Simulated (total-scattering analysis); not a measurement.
# Pair distribution function of liquid Sb₂Se₃

Liquid Sb₂Se₃ at 950 K, in a periodic box of 70 atoms; ab initio molecular dynamics, DFT, PBE, Gaussian and plane waves, DZVP-MOLOPT-SR basis, GTH potentials, 280 Ry, CSVR thermostat, no spin, fixed volume, run in CP2K. The density is 5.30 g/cm³. All curves are averages over 0.5 ps. That is long enough for bond lengths and angles, too short for slow changes of the network. How it was made: a classical melt of B2O3 with the elements renamed and the cell rescaled, then run at 1090 K with a minimal basis and set to 950 K at once.

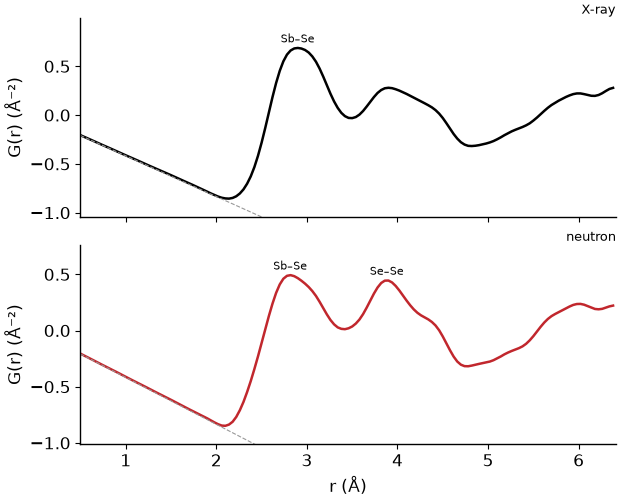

In the X-ray curve the peak at 2.90 Å comes mainly from Sb–Se pairs. In the neutron curve the peak at 2.82 Å comes mainly from Sb–Se pairs and that at 3.88 Å from Se–Se pairs. X-rays bring out Sb–Sb (25 % of their weight at Q = 0, 10 % for neutrons), neutrons Se–Se (47 % against 25 %). At small r no two atoms meet, and G(r) follows −4πρ₀r (dashed) with ρ₀ = 0.0332 atoms per Å³. Measured curves are checked by that slope. The curves include the broadening of a measurement up to Q = 20 Å⁻¹ with a Lorch window.

Values given without a source come from calculations.

The run (CP2K, dynamics, PBE, Sb2Se3, 70 atoms, basis DZVP) took 58 min on 8 MPI ranks of Arm Neoverse V1, shared host.
